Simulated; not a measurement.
```xyz
8
charge 0, multiplicity 1
C    -0.2976    1.5354   -0.7501
Si    0.8850    0.4651   -0.1430
Si    0.3991   -1.5783    0.7834
Si   -0.7115   -3.2408    1.4708
H    -1.3558    1.3057   -0.7312
H    -0.0244    2.4926   -1.1807
H     2.3297    0.7894   -0.1734
H    -1.2244   -1.7692    0.7243
```

What structure does this define?

Formula CH₄Si₃. The point group is Cs. All atoms lie on one plane. Coordination, clear cases only: 1 C trigonal planar; 1 Si trigonal planar.

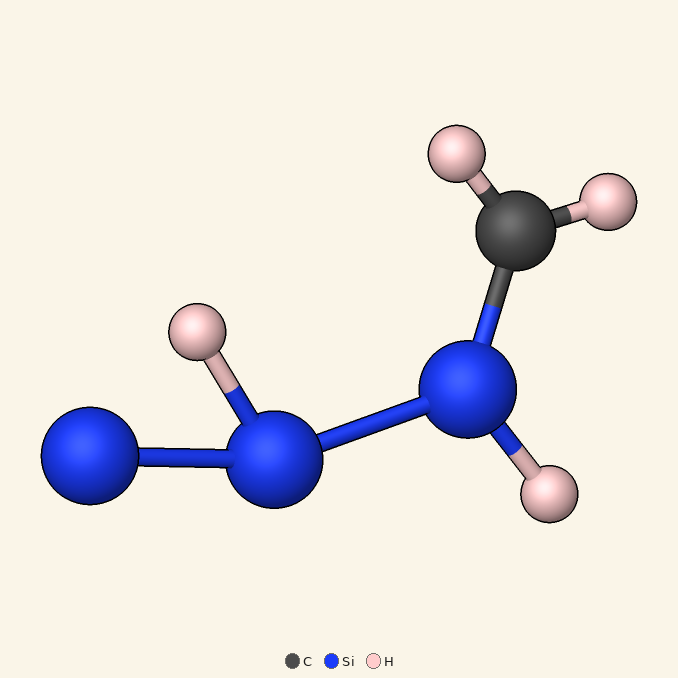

Figure made from data computed with an electronic-structure code.

A run of the CCSD(T)/def2-TZVPP calculation behind this (8 atoms in its input) took 90 s (wall time) on 2 threads of Intel Xeon Platinum 8259CL. The host was shared, so the time is rough. The program was a development build.
